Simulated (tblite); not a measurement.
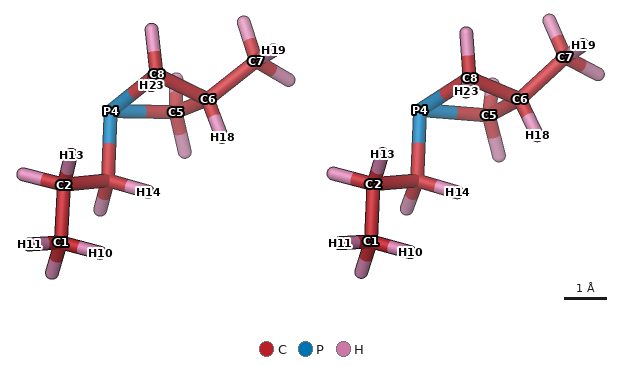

Two geometries of C₇H₁₅P, drawn at one scale. One is the start of a relaxation, the other its converged end. Style: stick. Shown from a free direction.

The calculation used tblite 0.8.0, GFN2-xTB geometry optimisation, gas phase. 

Which of the two is the end point?

The right one is the relaxed one. After 63 geometry steps the energy has fallen by 0.189 eV. The largest move after the best rigid fit is that of an H atom, 0.20 Å. Largest moves by element: H 0.20 Å, C 0.12 Å, P 0.05 Å. Some distances before and after: C–P 1.820 → 1.878 Å, C–C 1.566 → 1.539 Å, C–P 1.847 → 1.866 Å, C–H 1.108 → 1.092 Å. Bond angles that change, for instance: C–P–C 102.7° → 98.2°, C–P–C 102.4° → 98.8°, C–C–H 114.9° → 111.9°.
